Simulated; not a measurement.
# SrLi2SnS4: a trial structure relaxed, part 2 of 3

Aim: relax SrLi2SnS4 from this start, YBi2ClO4 type (P4/mmm, No. 123), and see where it ends.

DFT PBE, scalar-relativistic, plane waves, PAW. Earlier steps stand in the parts before.

## (3) A loose first relaxation

input.yaml

```yaml
crystal:
  lattice:
    - [4.1804533929, 0.0, 0.0]
    - [0.0, 4.1804533929, 0.0]
    - [0.0, 0.0, 9.6493721965]
  atoms:
    - { symbol: Li, position: [0.5, 0.5, 0.7193] }
    - { symbol: Li, position: [0.5, 0.5, 0.2807] }
    - { symbol: Sr, position: [0.0, 0.0, 0.0] }
    - { symbol: Sn, position: [0.0, 0.0, 0.5] }
    - { symbol: S, position: [0.5, 0.0, 0.846] }
    - { symbol: S, position: [0.0, 0.5, 0.846] }
    - { symbol: S, position: [0.5, 0.0, 0.154] }
    - { symbol: S, position: [0.0, 0.5, 0.154] }
basis:
  ecutwfc: 420
kpoints:
  mp_grid: { grid: [4, 4, 2] }
hamiltonian:
  xc: pbe
scf:
  occupations: { method: gaussian, width: 0.1 }
  lower_state_search: "off"
output:
  forces: true
  stress: true
  eigenvalues: true
relax:
  adjacent_minimum: "off"
  f_tol: 0.04
  max_steps: 70
  cell: { stress_tol: 0.4 }
```

Launch:

```sh
> dft run input.yaml --threads 1 --pin off --max-ram 2560MiB --backend cpu --events-out ev --progress --plain --runs-dir out
```

What it wrote:

```text
Warning: RAYON_NUM_THREADS=1 ignored (pool sized by the plan → 1); use --threads N
Engine: dft, aarch64-unknown-linux-gnu
Pseudopotentials: kind: paw
Pseudopotential: Li, paw, valence charge 3, recommended cutoff 420 eV (normal), Li.paw
Pseudopotential: Sr, paw, valence charge 10, recommended cutoff 420 eV (normal), Sr.paw
Pseudopotential: Sn, paw, valence charge 14, recommended cutoff 420 eV (normal), Sn.paw
Pseudopotential: S, paw, valence charge 6, recommended cutoff 420 eV (normal), S.paw
Functional definition: PBE
  parameter kappa = 0.804
  parameter beta = 0.06672455060314922
  exchange = pbe_x(kappa = kappa, mu = beta*pi^2/3)
  correlation = pbe_c(beta = beta)
Crystal: 8 atoms, lattice volume = 168.634 Å³
Basis set: ecut = 420 eV, 3265 PW (Γ), exchange–correlation on 60×60×144 points (8 copies of the dense FFT grid, shifted against one another)
Bands: 35, of which v1, the nominal top of the filled ones, is band 27 counted from 1 (26 counted from 0)
Symmetry: 16 space group operations
Space group: P4/mmm (ITA 123), of the structure as read, at distance tolerance 5.5e-5 Å
k-points: 12 of 32
Non-local potential: Li, projectors of the file, l = 0: 3, l = 1: 2, l = 2: 1
Non-local potential: Sr, projectors of the file, l = 0: 3, l = 1: 2, l = 2: 2
Non-local potential: Sn, projectors of the file, l = 0: 2, l = 1: 2, l = 2: 2, l = 3: 2
Non-local potential: S, projectors of the file, l = 0: 2, l = 1: 2, l = 2: 2
PAW form: soft (Blöchl's): semilocal exchange-correlation on the pseudo side does not see the compensation charge
PAW one-centre angular grid: Li, 110 points (default); XC on 64 Gauss nodes
PAW one-centre angular grid: Sr, 110 points (default); XC on 64 Gauss nodes
PAW one-centre angular grid: Sn, 590 points (default); XC on 64 Gauss nodes
PAW one-centre angular grid: S, 110 points (default); XC on 64 Gauss nodes
Initial density: superposition of atomic densities (neutral atoms: chi_scale 0, normalization atom), corrected by the library's trained network
Initial wavefunctions: pseudopotential atomic-orbital guess
Functional: x = pbe(κ = 0.804, μ = 0.2195149727645171), c = pbe(β = 0.06672455060314922)
SCF iter   1: F=—  HF=-13585.641914 eV  |F-HF|=—  |Δ(HF+E_count)|=         —  Δρ=5.22e-3  dr2=1.50e-1  ethr=1.77e-3  ⟨swp⟩=9.6  Hψ=2360  notcnv=0
preconditioner: auto → Kerker (q_TF=auto, 2.257 Å⁻¹)  [metal: Δε(μ)=0.062 eV  Ē_g=9.545 eV  σ=0.100 eV  W_gap=0.34  n_scr=38 (ndim 8)  ℏωp=17.6 eV  f_vac=0.001  D(μ)=8.43/eV (n_scr^D=68)]
SCF iter   2: F=—  HF=-13585.629671 eV  |F-HF|=—  |Δ(HF+E_count)|=   1.22e-2  Δρ=2.41e-3  dr2=4.27e-2  ethr=2.79e-4  ⟨swp⟩=1.0  Hψ=516  notcnv=0
SCF iter   3: F=—  HF=-13585.624892 eV  |F-HF|=—  |Δ(HF+E_count)|=   4.78e-3  Δρ=6.83e-4  dr2=3.88e-3  ethr=7.90e-5  ⟨swp⟩=1.0  Hψ=391  notcnv=0
SCF iter   4: F=—  HF=-13585.624423 eV  |F-HF|=—  |Δ(HF+E_count)|=   4.69e-4  Δρ=2.27e-4  dr2=1.70e-4  ethr=7.18e-6  ⟨swp⟩=2.2  Hψ=472  notcnv=0
SCF iter   5: F=—  HF=-13585.624415 eV  |F-HF|=—  |Δ(HF+E_count)|=   8.15e-6  Δρ=9.50e-5  dr2=6.69e-5  ethr=3.14e-7  ⟨swp⟩=2.1  Hψ=585  notcnv=0
SCF iter   6: F=—  HF=-13585.624811 eV  |F-HF|=—  |Δ(HF+E_count)|=   3.96e-4  Δρ=3.31e-5  dr2=5.57e-6  ethr=1.24e-7  ⟨swp⟩=1.5  Hψ=416  notcnv=0
SCF iter   7: F=—  HF=-13585.624811 eV  |F-HF|=—  |Δ(HF+E_count)|=   5.28e-7  Δρ=9.27e-6  dr2=1.01e-6  ethr=1.03e-8  ⟨swp⟩=2.0  Hψ=665  notcnv=0
SCF iter   8: F=-13585.624811 eV  HF=-13585.624811 eV  |F-HF|=5.20e-9  |Δ(HF+E_count)|=   4.52e-8  Δρ=3.33e-6  dr2=4.55e-8  ethr=1.85e-10  ⟨swp⟩=10.0  Hψ=2069  notcnv=0
SCF 1 converged in 8 iterations: F = -13585.624811 eV  dr2 = 4.55e-8
relax step   1: F+E_penalty+E_count = -13585.62481139 eV  Δ(F+E_penalty+E_count) = +0.000e0 eV  max|allowed force component| = 3.461e0 eV/Å  Δτ_max = 0.0000 Å  P = +13.918 GPa  Ω = 168.634 Å³  (8 SCF iters, dr2 threshold 1.00e-7 eV, accepted)
Crystal: 8 atoms, lattice volume = 181.913 Å³
Basis set: ecut = 420 eV, 3505 PW (Γ), exchange–correlation on 60×60×144 points (8 copies of the dense FFT grid, shifted against one another)
Initial density: handed on by an earlier stage of this run
Initial wavefunctions: those handed on with the density
iter 1 solved again at ethr=4.79e-4 eV; its pass at ethr=3.10e-3 eV (dr2=2.59e-1 eV) is discarded
SCF iter   1: F=—  HF=-13588.506372 eV  |F-HF|=—  |Δ(HF+E_count)|=         —  Δρ=9.65e-3  dr2=2.64e-1  ethr=4.79e-4  ⟨swp⟩=1.2  Hψ=2300  notcnv=0
preconditioner: auto → Kerker (q_TF=auto, 2.228 Å⁻¹)  [metal: Δε(μ)=0.073 eV  Ē_g=9.416 eV  σ=0.100 eV  W_gap=0.38  n_scr=38 (ndim 8)  ℏωp=17.0 eV  f_vac=0.009  D(μ)=8.67/eV (n_scr^D=76)]
SCF iter   2: F=—  HF=-13588.465409 eV  |F-HF|=—  |Δ(HF+E_count)|=   4.10e-2  Δρ=4.69e-3  dr2=8.24e-2  ethr=4.79e-4  ⟨swp⟩=1.0  Hψ=420  notcnv=0
SCF iter   3: F=—  HF=-13588.448020 eV  |F-HF|=—  |Δ(HF+E_count)|=   1.74e-2  Δρ=1.29e-3  dr2=7.31e-3  ethr=1.53e-4  ⟨swp⟩=3.2  Hψ=654  notcnv=0
SCF iter   4: F=—  HF=-13588.447729 eV  |F-HF|=—  |Δ(HF+E_count)|=   2.92e-4  Δρ=3.45e-4  dr2=3.95e-4  ethr=1.35e-5  ⟨swp⟩=2.0  Hψ=578  notcnv=0
SCF iter   5: F=—  HF=-13588.448375 eV  |F-HF|=—  |Δ(HF+E_count)|=   6.46e-4  Δρ=1.33e-4  dr2=1.02e-4  ethr=7.31e-7  ⟨swp⟩=2.1  Hψ=595  notcnv=0
SCF iter   6: F=—  HF=-13588.448464 eV  |F-HF|=—  |Δ(HF+E_count)|=   8.86e-5  Δρ=6.24e-5  dr2=2.77e-5  ethr=1.90e-7  ⟨swp⟩=2.1  Hψ=534  notcnv=0
SCF iter   7: F=—  HF=-13588.448477 eV  |F-HF|=—  |Δ(HF+E_count)|=   1.31e-5  Δρ=2.69e-5  dr2=5.44e-6  ethr=5.14e-8  ⟨swp⟩=2.0  Hψ=702  notcnv=0
SCF iter   8: F=-13588.448476 eV  HF=-13588.448476 eV  |F-HF|=2.08e-7  |Δ(HF+E_count)|=   6.14e-7  Δρ=8.96e-6  dr2=5.48e-7  ethr=1.48e-9  ⟨swp⟩=6.2  Hψ=1964  notcnv=0
SCF 2 converged in 8 iterations: F = -13588.448476 eV  dr2 = 5.48e-7
relax step   2: F+E_penalty+E_count = -13588.44847590 eV  Δ(F+E_penalty+E_count) = -2.824e0 eV  max|allowed force component| = 1.807e0 eV/Å  Δτ_max = 0.1949 Å  P = +4.938 GPa  Ω = 181.913 Å³  energy of the carried Pulay correction = -6.466e-4 eV  (8 SCF iters, dr2 threshold 8.00e-7 eV, accepted)
Crystal: 8 atoms, lattice volume = 185.083 Å³
Basis set: ecut = 420 eV, 3609 PW (Γ), exchange–correlation on 60×60×144 points (8 copies of the dense FFT grid, shifted against one another)
iter 1 solved again at ethr=3.82e-4 eV; its pass at ethr=3.10e-3 eV (dr2=2.06e-1 eV) is discarded
SCF iter   1: F=—  HF=-13589.613044 eV  |F-HF|=—  |Δ(HF+E_count)|=         —  Δρ=9.68e-3  dr2=2.06e-1  ethr=3.82e-4  ⟨swp⟩=1.2  Hψ=2594  notcnv=0
preconditioner: auto → LDOS  [metal: Δε(μ)=0.050 eV  Ē_g=9.496 eV  σ=0.100 eV  W_gap=0.27  n_scr=38 (ndim 8)  ℏωp=16.8 eV  f_vac=0.014  D(μ)=8.45/eV (n_scr^D=64)  β→1.0]
SCF iter   2: F=—  HF=-13589.580021 eV  |F-HF|=—  |Δ(HF+E_count)|=   3.30e-2  Δρ=7.21e-3  dr2=1.08e-1  ethr=3.82e-4  ⟨swp⟩=2.9  Hψ=736  notcnv=0
SCF iter   3: F=—  HF=-13589.566135 eV  |F-HF|=—  |Δ(HF+E_count)|=   1.39e-2  Δρ=1.49e-3  dr2=6.77e-3  ethr=2.00e-4  ⟨swp⟩=1.8  Hψ=611  notcnv=0
SCF iter   4: F=—  HF=-13589.565300 eV  |F-HF|=—  |Δ(HF+E_count)|=   8.34e-4  Δρ=6.12e-4  dr2=1.09e-3  ethr=1.25e-5  ⟨swp⟩=2.2  Hψ=546  notcnv=0
SCF iter   5: F=—  HF=-13589.565392 eV  |F-HF|=—  |Δ(HF+E_count)|=   9.17e-5  Δρ=2.29e-4  dr2=1.48e-4  ethr=2.01e-6  ⟨swp⟩=2.5  Hψ=579  notcnv=0
SCF iter   6: F=—  HF=-13589.565952 eV  |F-HF|=—  |Δ(HF+E_count)|=   5.60e-4  Δρ=6.31e-5  dr2=1.64e-5  ethr=2.75e-7  ⟨swp⟩=2.0  Hψ=535  notcnv=0
SCF iter   7: F=—  HF=-13589.565955 eV  |F-HF|=—  |Δ(HF+E_count)|=   3.26e-6  Δρ=1.70e-5  dr2=9.51e-7  ethr=3.04e-8  ⟨swp⟩=2.1  Hψ=529  notcnv=0
SCF iter   8: F=-13589.565956 eV  HF=-13589.565956 eV  |F-HF|=1.53e-8  |Δ(HF+E_count)|=   2.48e-7  Δρ=4.91e-6  dr2=6.28e-8  ethr=1.48e-9  ⟨swp⟩=8.6  Hψ=1787  notcnv=0
SCF 3 converged in 8 iterations: F = -13589.565956 eV  dr2 = 6.28e-8
relax step   3: F+E_penalty+E_count = -13589.56595572 eV  Δ(F+E_penalty+E_count) = -1.117e0 eV  max|allowed force component| = 7.261e-1 eV/Å  Δτ_max = 0.1948 Å  P = +1.671 GPa  Ω = 185.083 Å³  energy of the carried Pulay correction = -7.939e-4 eV  (8 SCF iters, dr2 threshold 8.00e-7 eV, accepted)
[... from here on, the SCF cycles and remarks between the steps are left out ...]
relax step   4: F+E_penalty+E_count = -13590.00007382 eV  Δ(F+E_penalty+E_count) = -4.341e-1 eV  max|allowed force component| = 3.062e-1 eV/Å  Δτ_max = 0.1952 Å  P = -0.026 GPa  Ω = 183.836 Å³  energy of the carried Pulay correction = -7.363e-4 eV  (8 SCF iters, dr2 threshold 8.00e-7 eV, accepted)
relax step   5: F+E_penalty+E_count = -13590.36703528 eV  Δ(F+E_penalty+E_count) = -3.670e-1 eV  max|allowed force component| = 4.373e-1 eV/Å  Δτ_max = 0.1554 Å  P = +0.204 GPa  Ω = 179.133 Å³  energy of the carried Pulay correction = -5.154e-4 eV  (8 SCF iters, dr2 threshold 8.00e-7 eV, accepted)
relax step   6: F+E_penalty+E_count = -13591.16513142 eV  Δ(F+E_penalty+E_count) = -7.981e-1 eV  max|allowed force component| = 8.322e-1 eV/Å  Δτ_max = 0.1021 Å  P = +0.504 GPa  Ω = 177.082 Å³  energy of the carried Pulay correction = -4.171e-4 eV  (8 SCF iters, dr2 threshold 8.00e-7 eV, accepted)
relax step   7: F+E_penalty+E_count = -13592.00898586 eV  Δ(F+E_penalty+E_count) = -8.439e-1 eV  max|allowed force component| = 6.721e-1 eV/Å  Δτ_max = 0.0989 Å  P = +0.682 GPa  Ω = 175.606 Å³  energy of the carried Pulay correction = -3.457e-4 eV  (6 SCF iters, dr2 threshold 8.00e-7 eV, accepted)
relax step   8: F+E_penalty+E_count = -13592.61966945 eV  Δ(F+E_penalty+E_count) = -6.107e-1 eV  max|allowed force component| = 4.182e-1 eV/Å  Δτ_max = 0.1967 Å  P = -0.203 GPa  Ω = 177.591 Å³  energy of the carried Pulay correction = -4.416e-4 eV  (6 SCF iters, dr2 threshold 8.00e-7 eV, accepted)
relax step   9: F+E_penalty+E_count = -13592.80388214 eV  Δ(F+E_penalty+E_count) = -1.842e-1 eV  max|allowed force component| = 2.225e-1 eV/Å  Δτ_max = 0.1959 Å  P = -0.488 GPa  Ω = 176.351 Å³  energy of the carried Pulay correction = -3.819e-4 eV  (7 SCF iters, dr2 threshold 8.00e-7 eV, accepted)
relax step  10: F+E_penalty+E_count = -13592.84640094 eV  Δ(F+E_penalty+E_count) = -4.252e-2 eV  max|allowed force component| = 5.374e-2 eV/Å  Δτ_max = 0.1621 Å  P = -0.334 GPa  Ω = 176.499 Å³  energy of the carried Pulay correction = -3.890e-4 eV  (7 SCF iters, dr2 threshold 8.00e-7 eV, accepted)
relax step  11: F+E_penalty+E_count = -13592.85052789 eV  Δ(F+E_penalty+E_count) = -4.127e-3 eV  max|allowed force component| = 1.190e-2 eV/Å  Δτ_max = 0.0507 Å  P = -0.071 GPa  Ω = 175.628 Å³  energy of the carried Pulay correction = -3.468e-4 eV  (6 SCF iters, dr2 threshold 5.17e-7 eV, accepted)
Basis set: ecut = 420 eV, 3393 PW (Γ), exchange–correlation on 64×64×108 points (8 copies of the dense FFT grid, shifted against one another)
Initial wavefunctions: pseudopotential atomic-orbital guess (no wavefunctions were taken with the density)
iter 1 solved again at ethr=1.29e-6 eV; its pass at ethr=3.10e-3 eV (dr2=6.97e-4 eV) is discarded
SCF iter   1: F=—  HF=-13592.857212 eV  |F-HF|=—  |Δ(HF+E_count)|=         —  Δρ=3.49e-4  dr2=1.00e-5  ethr=1.29e-6  ⟨swp⟩=3.2  Hψ=3521  notcnv=0
preconditioner: auto → LDOS  [metal: Δε(μ)=0.012 eV  Ē_g=10.273 eV  σ=0.100 eV  W_gap=0.07  n_scr=36 (ndim 8)  ℏωp=17.3 eV  f_vac=0.036  D(μ)=6.91/eV (n_scr^D=50)  β→1.0]
SCF iter   2: F=—  HF=-13592.858331 eV  |F-HF|=—  |Δ(HF+E_count)|=   1.12e-3  Δρ=1.51e-5  dr2=3.64e-7  ethr=1.86e-8  ⟨swp⟩=2.1  Hψ=795  notcnv=0  defer=2
SCF iter   3: F=—  HF=-13592.858330 eV  |F-HF|=—  |Δ(HF+E_count)|=   4.17e-7  Δρ=8.12e-6  dr2=7.31e-8  ethr=6.75e-10  ⟨swp⟩=2.0  Hψ=741  notcnv=0  defer=2
SCF iter   4: F=-13592.858330 eV  HF=-13592.858330 eV  |F-HF|=1.90e-9  |Δ(HF+E_count)|=   3.27e-8  Δρ=1.73e-6  dr2=3.75e-9  ethr=9.48e-12  ⟨swp⟩=7.8  Hψ=2282  notcnv=0
SCF 12 converged in 4 iterations: F = -13592.858330 eV  dr2 = 3.75e-9
relax step  12: F+E_penalty+E_count = -13592.85833010 eV  Δ(F+E_penalty+E_count) = -7.802e-3 eV  max|allowed force component| = 1.167e-2 eV/Å  Δτ_max = 0.0000 Å  P = -0.003 GPa  Ω = 175.628 Å³  stress off target by 2.57e-2 GPa  SCF on the basis re-selected at this cell (its energy is not comparable with the rows above)  (4 SCF iters)
basis re-selected at this cell: Δ(F+E_penalty+E_count) = -7.802e-3 eV, ΔP = +0.068 GPa vs the last step (what re-selecting the basis moved, of the pressure what is left beyond the Pulay correction that the steps carried, after the strain that the cell walked since its last selection, with what the two solves' SCF thresholds leave and, on support functions, any second-order correction that the steps lacked; it is no measure of the basis error at this ecutwfc). The dense FFT grid was sized anew with the basis: this SCF ran on 32×32×54 points, the steps before it on 30×30×72, so part of this shift can come from that change (see relax.cell in the input reference). This SCF's stress stands 2.57e-2 GPa from its target on what of the cell is left free (relax.cell.stress_tol is 4.00e-1 GPa) and its largest allowed force component is 1.17e-2 eV/Å (relax.f_tol is 4.00e-2 eV/Å): within both
SCF converged after 4 iterations
Free energy (F): -13592.858330 eV
Harris-Foulkes:  -13592.858330 eV  (|F-HF|=1.90e-9)
Internal energy: -13592.823798 eV  (E = F + TS)
E sigma→0 (E₀):  -13592.841064 eV
Entropy (-TS):   -0.034532 eV (-4.316 meV/atom)
Fermi energy:    5.331941 eV
--- Per-component energies (eV) ---
  E_band       = -408.893723
  E_kinetic    = 899.514049
  E_local      = -2595.030662  (includes V_loc(G=0)·N_el)
  E_nonlocal   = 217.172957
  E_hartree    = 1070.808093
  E_xc         = -966.400490
  E_vxc        = -635.788447  (∫ρ·V_xc dr)
  E_paw        = -9271.273502  (= ΣΔE_a)
  E_vpaw       = -436.378239  (= ΣTr[D̂ρ^β])
  E_aug_tail   = 0.000033  (compensation charges beyond the density's cutoff)
  E_ewald      = -2947.614276
  E_smearing   = -0.034532  (= −TS)
  E_closure    = -0.000000  (closes the sum)
  Σ components = -13592.858330   (vs F -13592.858330, Δ=0.00e0)
--- Forces (eV/Å), atoms counted from 1 ---
  atom   1  Li     0.00000000     0.00000000     0.01167216
  atom   2  Li     0.00000000     0.00000000    -0.01167216
  atom   3  Sr    -0.00000000     0.00000000     0.00000000
  atom   4  Sn     0.00000000    -0.00000000     0.00000000
  atom   5  S      0.00000000     0.00000000    -0.00886849
  atom   6  S      0.00000000     0.00000000    -0.00886849
  atom   7  S      0.00000000     0.00000000     0.00886849
  atom   8  S      0.00000000     0.00000000     0.00886849
  max |Σ_I F_I| component: 2.78e-17 eV/Å
--- Stress (GPa, compression-positive) ---
        0.008403       0.000000       0.000000
        0.000000       0.008403       0.000000
        0.000000       0.000000      -0.025713
  P = ⅓ Tr σ = -0.0030 GPa (-0.030 kbar)
--- Band table (eV; the first three rows and the last of 12) ---
  k-point 0: bands = ["-39.3179", "-39.3174", "-28.9018", "-15.6645", "-15.6621", "-15.6611", "-15.6563", "-15.6563", "-11.0121", "-10.9222", "-10.9222", "-7.0038", "-6.3424", "-5.3382", "-5.1124", "-0.6126", "1.8876", "1.8876", "2.3427", "2.3427", "3.5662", "3.8167", "3.8986", "4.9059", "4.9059", "5.2075", "5.2075", "5.3171", "7.8844", "8.0632", "8.5729", "8.5729", "10.4274", "11.0167", "11.0538"]
  k-point 1: bands = ["-39.3178", "-39.3175", "-28.9018", "-15.6648", "-15.6621", "-15.6611", "-15.6563", "-15.6563", "-11.0148", "-10.9221", "-10.9221", "-6.7707", "-6.6088", "-5.2495", "-5.2083", "-0.3628", "1.7719", "1.7719", "2.4772", "2.4772", "2.6715", "4.3189", "4.3278", "4.8283", "4.9042", "4.9042", "5.3044", "5.3044", "7.1556", "8.1396", "8.1396", "9.5389", "10.3461", "10.4991", "11.8092"]
  k-point 2: bands = ["-39.3178", "-39.3174", "-28.9011", "-15.6642", "-15.6616", "-15.6596", "-15.6584", "-15.6562", "-10.9959", "-10.9636", "-10.9204", "-6.7790", "-6.2101", "-5.5820", "-5.3536", "-0.6413", "2.0151", "2.1882", "2.5983", "2.6396", "3.3028", "3.6884", "4.0055", "4.2167", "4.5859", "4.7234", "5.0627", "5.3905", "8.3324", "8.5842", "8.7164", "8.7524", "10.6007", "10.6362", "11.3946"]
  k-point 11: bands = ["-39.3177", "-39.3173", "-28.8991", "-15.6631", "-15.6629", "-15.6603", "-15.6603", "-15.6527", "-10.9982", "-10.9982", "-10.9486", "-6.0854", "-6.0854", "-5.7775", "-5.7775", "-1.4721", "0.9577", "1.9824", "2.0273", "2.8440", "2.8440", "4.1669", "4.1669", "4.6809", "5.6651", "5.7789", "5.8483", "5.8989", "8.5148", "9.0596", "9.1319", "9.2615", "9.2615", "11.8468", "11.9728"]
--- Relaxed structure (11 steps of the walk, 11 accepted, 1 SCFs on fresh bases) ---
  F+E_penalty+E_count = -13592.85833010 eV   max|allowed force component| = 1.167e-2 eV/Å   (the final SCF, on the basis selected at the relaxed cell)
  cell:  # Å, volume = 175.6281 Å³
    - [4.752491939283909, -2.7688676405148163e-33, 0.0]
    - [-3.9347066470473704e-33, 4.752491939283909, 0.0]
    - [0.0, 0.0, 7.775909776468189]
  atoms:
    - { symbol: Li, position: [0.5, 0.5, 0.7305843323421766] }
    - { symbol: Li, position: [0.5, 0.5, 0.2694156676578233] }
    - { symbol: Sr, position: [9.557925856925429e-34, 8.860803961126236e-35, 1.9101177316943983e-19] }
    - { symbol: Sn, position: [3.7721965378046677e-34, 6.186141379308745e-36, 0.49999999999999994] }
    - { symbol: S, position: [0.5, -2.7383236003754674e-34, 0.7384581604806495] }
    - { symbol: S, position: [1.2743451241376016e-34, 0.5, 0.7384581604806495] }
    - { symbol: S, position: [0.5, 2.7972606564256085e-34, 0.26154183951935006] }
    - { symbol: S, position: [3.1747277558612484e-34, 0.5, 0.26154183951935006] }
```

It took 64 s on 1 thread of Arm Neoverse V2, shared host; peak memory 0.44 GiB.

Step by step:

```csv
step,energy from step 1 (eV/cell),largest force component (eV/Å),pressure (GPa),volume (Å³)
1,0.0000,3.4610,13.92,168.63
2,-2.8237,1.8069,4.94,181.91
3,-3.9411,0.7261,1.67,185.08
4,-4.3753,0.3062,-0.03,183.84
5,-4.7422,0.4373,0.20,179.13
6,-5.5403,0.8322,0.50,177.08
7,-6.3842,0.6721,0.68,175.61
8,-6.9949,0.4182,-0.20,177.59
9,-7.1791,0.2225,-0.49,176.35
10,-7.2216,0.0537,-0.33,176.50
11,-7.2257,0.0119,-0.07,175.63
12,-7.2335,0.0117,0.00,175.63
```

Step 1 is the start. Step 12 repeats the geometry before it on a plane-wave basis chosen anew for that cell, so its energy need not be comparable with the rows above.

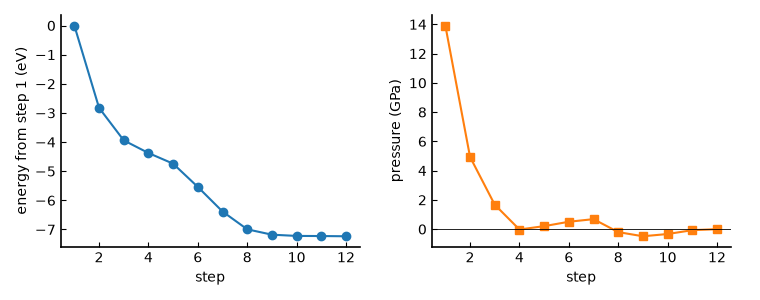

Energy and pressure along the relaxation.

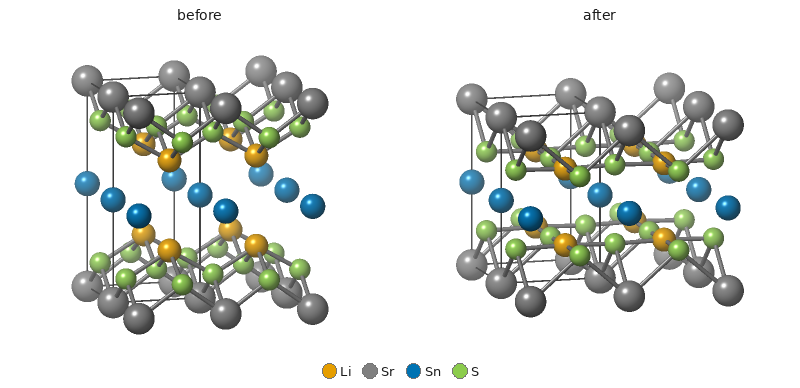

Before and after, at one scale.

|  | before | after | change |
| --- | --- | --- | --- |
| a (Å) | 4.180 | 4.752 | +13.7 % |
| b (Å) | 4.180 | 4.752 | +13.7 % |
| c (Å) | 9.649 | 7.776 | -19.4 % |
| volume (Å³/atom) | 21.08 | 21.95 | +4.1 % |
| shortest distance (Å) | 2.422 | 2.377 | -1.8 % |
| space group (0.01 Å) | P4/mmm | P4/mmm | same |

Forces and stress were held to the start's 16 operations: a distortion of lower symmetry was not tested.

[end of part 2 of 3]
